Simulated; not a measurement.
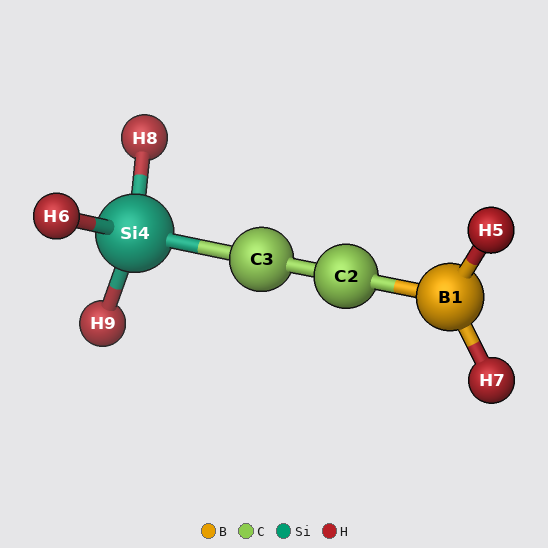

Atoms carry their numbers in the input. The computed structure is the end point of a PBE0-D4/def2-TZVP optimisation. No frequency run is at hand to confirm it as a minimum.

Estimate the angles C2–B1–H5, C2–B1–H7, B1–C2–C3, C2–C3–Si4, C3–Si4–H6, C3–Si4–H8, C3–Si4–H9.

```
    angle  degrees
 C2–B1–H5    119.8
 C2–B1–H7    119.9
 B1–C2–C3    180.0
C2–C3–Si4    179.5
C3–Si4–H6    108.2
C3–Si4–H8    108.6
C3–Si4–H9    110.3
```

Cost: the PBE0-D4/def2-TZVP run behind this (9 atoms in its input) took 44 s on 2 threads of Intel Xeon at 2.5 GHz. The host was shared, so the time is rough. The program was a development build.
